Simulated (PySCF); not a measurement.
C5H10OP, charge +1, SMILES `C=C[CH]1C[PH+]1CO`.

Method: PBE/def2-SVP; geometry: GFN2-xTB; program: PySCF. No frequency check shows the geometry to be a minimum. GFN2-xTB bond lengths at metals and heavier atoms can be off by up to 0.1 Å and shapes distorted, which carries into these values.

Coordinates in Å:

```
C1      -2.9202    0.3707   -0.1465
C2      -2.1112   -0.5979   -0.5453
C3      -0.7038   -0.7463   -0.1196
C4      -0.2524   -0.3171    1.2906
P5       0.3819    0.7131   -0.0248
C6       2.1915    0.5372   -0.3432
O7       2.3242   -0.8359   -0.1349
H8      -2.6043    1.1593    0.5205
H9      -3.9454    0.4095   -0.4676
H10     -2.4666   -1.3650   -1.2171
H11     -0.1928   -1.6213   -0.5119
H12     -1.0117    0.0895    1.9466
H13      0.4552   -0.9733    1.7834
H14     -0.1938    1.9570   -0.1074
H15      2.4310    0.8518   -1.3687
H16      2.7612    1.1446    0.3758
H17      3.2216   -1.1413   -0.3179
```

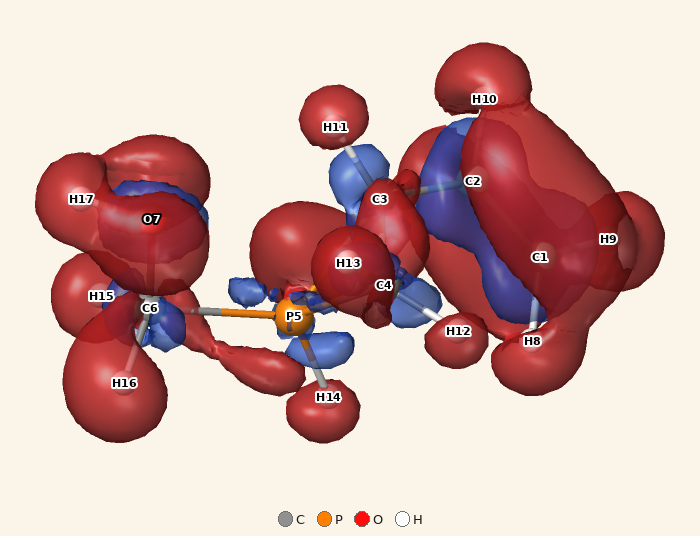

Fukui function f⁻ = ρ(N) − ρ(N−1) at fixed geometry, surfaces at ±0.015 e/Å³ (red positive, blue negative).

**On which atoms does the density change most on removal of an electron?**

f⁻ (Hirshfeld-condensed) is largest on C1 (0.17), C2 (0.14) and O7 (0.10); the vertical ionisation energy is 13.43 eV (the stability of the dication's solution wasn't checked). Condensed values hint at sites of electrophilic attack but needn't mark the atom that reacts. Shares this close don't rank the sites. Orbital relaxation makes it negative in places (0.19 e in all).

| atom | f⁻ | charge |
| --- | --- | --- |
| C1 | +0.17 | −0.05 |
| C2 | +0.14 | −0.02 |
| C3 | +0.03 | 0.00 |
| C4 | +0.03 | −0.06 |
| P5 | +0.08 | +0.41 |
| C6 | +0.05 | +0.02 |
| O7 | +0.10 | −0.16 |
| H8 | +0.05 | +0.05 |
| H9 | +0.06 | +0.07 |
| H10 | +0.05 | +0.07 |
| H11 | +0.03 | +0.08 |
| H12 | +0.02 | +0.08 |
| H13 | +0.03 | +0.08 |
| H14 | +0.03 | +0.07 |
| H15 | +0.04 | +0.07 |
| H16 | +0.06 | +0.07 |
| H17 | +0.04 | +0.21 |

Timing: the PySCF run behind this (17 atoms in its input) took 4.5 min (wall time) on one thread of Intel Xeon at 2.7 GHz. The host was shared with other jobs, which can slow a run.
